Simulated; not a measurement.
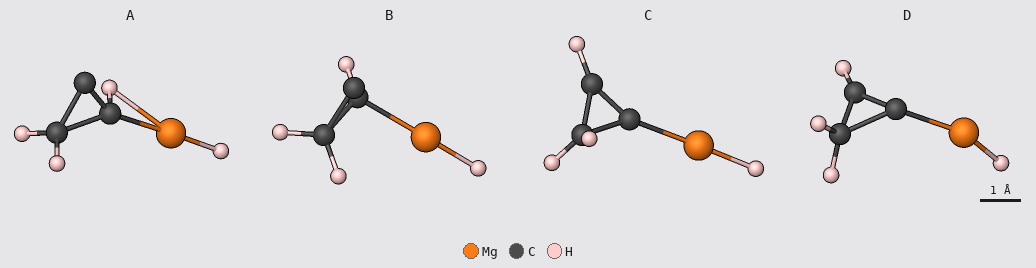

4 geometries from one relaxation of C3H4Mg, in shuffled order. A ball-and-stick model, seen at a tilt.



Level of theory: RKS PBE-D4/def2-SVP. Settings: force threshold 0.03 eV/Å; at most 250 steps.

### Put them in the order of the run, from the start to the converged end.

A, B, D, C. They are steps 0, 6, 13, 21, at +3.002 eV, +1.864 eV, +0.347 eV relative to the last. An H atom moves most after the best rigid fit: 2.11 Å. By element the largest moves are H 2.11 Å, C 1.66 Å, Mg 0.40 Å. Near-neighbour distances that change, for instance: H–Mg 1.976 → 4.119 Å, C–Mg 2.038 → 3.307 Å, C–Mg 3.264 → 2.061 Å, C–C 1.467 → 1.567 Å. New bonds form: C–Mg (3.26 → 2.06 Å). Bonds break: C–Mg (2.04 → 3.31 Å), H–Mg (1.98 → 4.12 Å). Bond angles that change, for instance: C–C–H 97.2° → 147.1°, C–C–H 118.5° → 145.2°, C–C–C 67.9° → 60.9°. Among other motions, torsion angles change about C–C by about 60°. After 21 geometry steps the energy has fallen by 3.002 eV. Largest force component: 4.8 eV/Å at the start, 0.012 eV/Å at the end.

The run behind this (8 atoms in its input) took 28 s on 2 threads of Arm Neoverse V2. Command: `dft run in.yaml --threads 2 --pin off --events-out ev --progress --plain --max-ram 4352MiB`. The host was shared with other jobs. The program was a development build.
